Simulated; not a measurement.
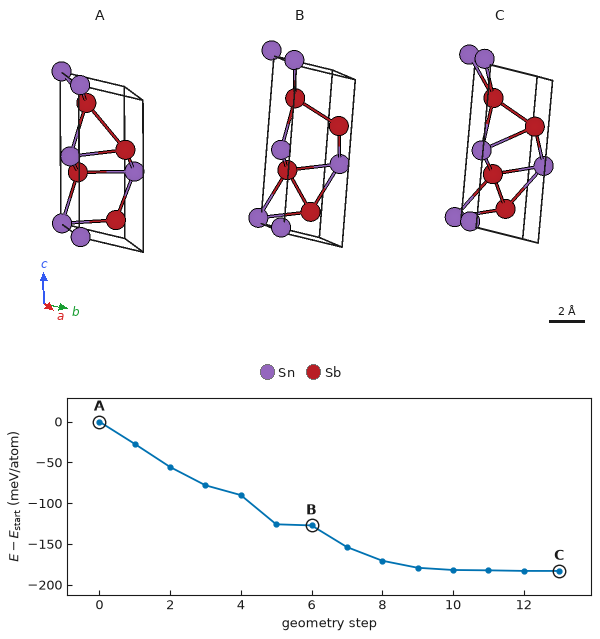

Frames of a relaxation of a crystal of SnSb2 (built on the fluorite_225 type) (coarse preliminary run), marked on the history of the run. Style: ball-and-stick. Shown: the cell of the calculation, reduced to other axes, slightly off an axis. Lengths and directions refer to the drawn axes.

Level of theory: DFT PBE, scalar-relativistic, plane waves, PAW.

Input
```yaml
crystal:
  lattice:
    - [-0.0603177352, -3.6076015249, -3.6285399982]
    - [-3.7131016005, 0.0615996114, -3.7504573449]
    - [3.5164458538, 3.7766978181, -7.3658585545]
  atoms:
    - { symbol: Sn, position: [0.5294414461, 0.5107032876, 0.4884867749] }
    - { symbol: Sn, position: [0.9760786562, 1.0192568805, 0.0019190412] }
    - { symbol: Sb, position: [0.6081992069, 0.6261968449, 0.1297406463] }
    - { symbol: Sb, position: [0.1264625146, 0.1180198313, 0.6391169161] }
    - { symbol: Sb, position: [0.8763439239, 0.8675121142, 0.3701658452] }
    - { symbol: Sb, position: [0.3834742522, 0.3583110415, 0.8705707762] }
basis:
  ecutwfc: 420
kpoints:
  mp_grid: { grid: [6, 6, 6] }
hamiltonian:
  xc: pbe
scf:
  occupations: { method: gaussian, width: 0.1 }
output:
  forces: true
  stress: true
  eigenvalues: true
relax:
  adjacent_minimum: "off"
  f_tol: 0.015
  max_steps: 120
  cell: { stress_tol: 0.15 }
```

Run as
```bash
dft run input.yaml --threads 1 --pin off --max-ram 2560MiB --backend cpu --events-out ev --progress --plain --runs-dir out
```

Q: What happens along the run?

A: The run was cut off at its time limit before the relaxation converged, so the last structure is only a point on the way. Over 13 geometry steps the energy falls by 183 meV per atom. Largest force component: 0.35 eV/Å at the start, 0.024 eV/Å at the end. The pressure goes from −0.37 to −0.11 GPa. The atom that moves furthest relative to the cell is Sb5 (0.99 Å roughly along [2 1 0]). Largest moves by element: Sb 0.99 Å, Sn 0.66 Å. The volume changes by −1.8 %, with a 5.117 → 4.800 Å (−6.2 %), b 5.179 → 5.128 Å (−1.0 %), c 8.896 → 9.690 Å (+8.9 %), α 105.5° → 105.1°, β 90.9° → 79.6°, γ 118.3° → 122.7°. Among the contacts that change: Sn1–Sb3 3.039 → 3.694 Å, Sb4–Sb6 3.627 → 3.038 Å, Sb4–Sb6 (another image) 3.540 → 2.955 Å, Sn2–Sb5 3.111 → 3.694 Å. Among the angles between lasting bonds that change: Sb5–Sn1–Sb5 114.1° → 102.9°, Sn1–Sb5–Sn1 114.1° → 102.9°, Sb5–Sn1–Sb5 111.7° → 103.5°. Within 0.06 Å the space group is P1 at the start and C2/m at the end; at a tighter tolerance it can be lower. Cost: 22 min on 1 thread of Intel(R) Xeon(R) Platinum 8488C (Sapphire Rapids) (shared host), peak memory 1.2 GiB. From step 0 to 6: Sb6 moves most (0.73 Å), volume +1.6 %, energy −127 meV per atom. From step 6 to 13: Sb atoms move most (0.58 Å), volume −3.3 %, energy −55.8 meV per atom.
